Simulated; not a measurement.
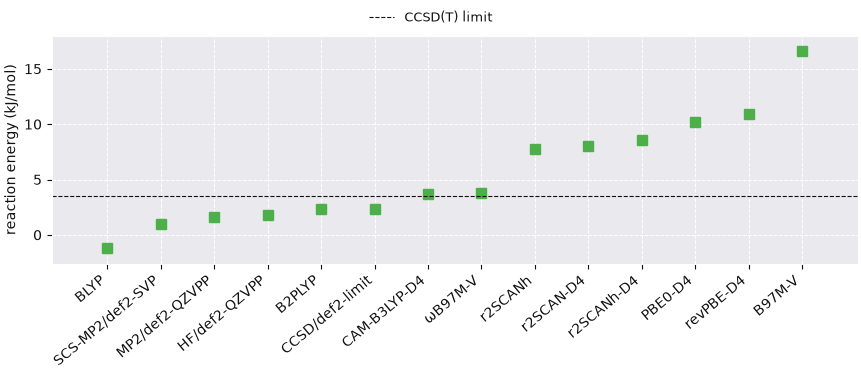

Electronic reaction energy of ZnNH₃ ([NH2][ZnH]) + CH₈BFSi₂ (B[SiH2][SiH](C)F) → ZnBNH₄ ([BH2][Zn][NH2]) + CH₇FSi₂ (C[SiH](F)[SiH3]) (SMILES in brackets) at several levels (functionals in def2-TZVPP unless a basis is named), isolated molecules at PBE0-D4 triple-zeta geometries, minima by their frequencies, no zero-point or thermal terms. The line is frozen-core CCSD(T) at the basis limit (MP2 extrapolated from triple and quadruple zeta, plus CCSD(T) less MP2 in a smaller set). Choice of cores on heavy atoms: Zn/Cu 3s3p. B2PLYP holds a correlation term that converges slowly with the basis, so part of the distance to the limit is basis error. No dispersion term is added to BLYP, B2PLYP and r2SCANh. The distance of SCS-MP2/def2-SVP and MP2/def2-QZVPP to the limit includes basis error.

### What do zero-point energy and temperature add?

Zero-point change 0.4 kJ/mol; at 298.15 K and 1 bar the CCSD(T) limit plus thermal terms gives an enthalpy of reaction of 5.3 and a free energy of 2.5 kJ/mol (harmonic PBE0-D4 modes, ideal gas).

### Give the values.

```
           level  kJ/mol  less CCSD(T) limit
            BLYP    −1.2                −4.7
SCS-MP2/def2-SVP     1.0                −2.5
  MP2/def2-QZVPP     1.6                −1.8
   HF/def2-QZVPP     1.8                −1.7
          B2PLYP     2.3                −1.1
 CCSD/def2-limit     2.4                −1.1
    CAM-B3LYP-D4     3.7                 0.2
         ωB97M-V     3.7                 0.3
         r2SCANh     7.7                 4.3
       r2SCAN-D4     8.0                 4.5
      r2SCANh-D4     8.6                 5.1
         PBE0-D4    10.2                 6.8
       revPBE-D4    10.9                 7.5
          B97M-V    16.6                13.1
   CCSD(T) limit     3.5                 0.0
```

Note: no scalar relativity up to krypton; one conformer of each flexible molecule.
